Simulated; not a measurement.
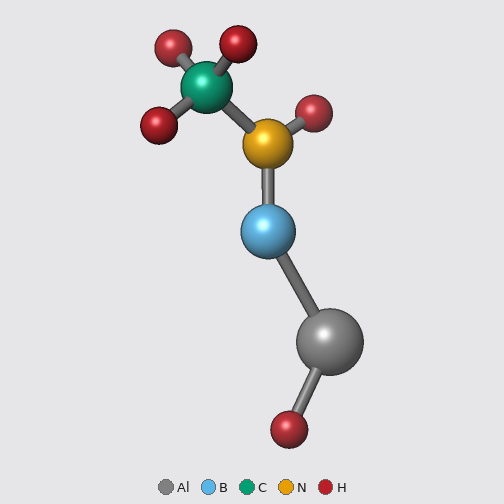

Figure made from data computed with an electronic-structure code.

Rendered structure (ball-and-stick style).

Identify the structure.

Formula CH5AlBN. Coordination: 1 Al bent; 1 B bent; 1 C tetrahedral; 1 N trigonal planar.

Timing: a run of the calculation behind this (9 atoms in its input) took 47 s of wall time on 2 threads of Intel Xeon Platinum 8259CL. The host was shared, so the time is rough. The program was a development build.
